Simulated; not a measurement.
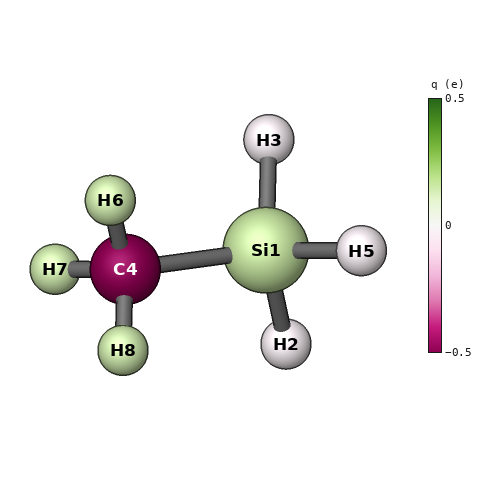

Atoms are coloured by their Mulliken charges. The computed structure is the end point of a PBE0-D4/def2-TZVP optimisation. Properties computed with RKS PBE0-D4/def2-TZVP.

List the Mulliken charges.

```json
{"atom": "Si1", "value (e)": "0.16"}
{"atom": "H2", "value (e)": "−0.03"}
{"atom": "H3", "value (e)": "−0.03"}
{"atom": "C4", "value (e)": "−0.50"}
{"atom": "H5", "value (e)": "−0.03"}
{"atom": "H6", "value (e)": "0.14"}
{"atom": "H7", "value (e)": "0.14"}
{"atom": "H8", "value (e)": "0.14"}
```

Mulliken values depend strongly on the basis set and can even reverse the polarity of a bond.

Time and hardware: the PBE0-D4/def2-TZVP vibrational analysis behind this (8 atoms in its input) took 71 s of wall time on 2 threads (processor not recorded). The program was a development build.
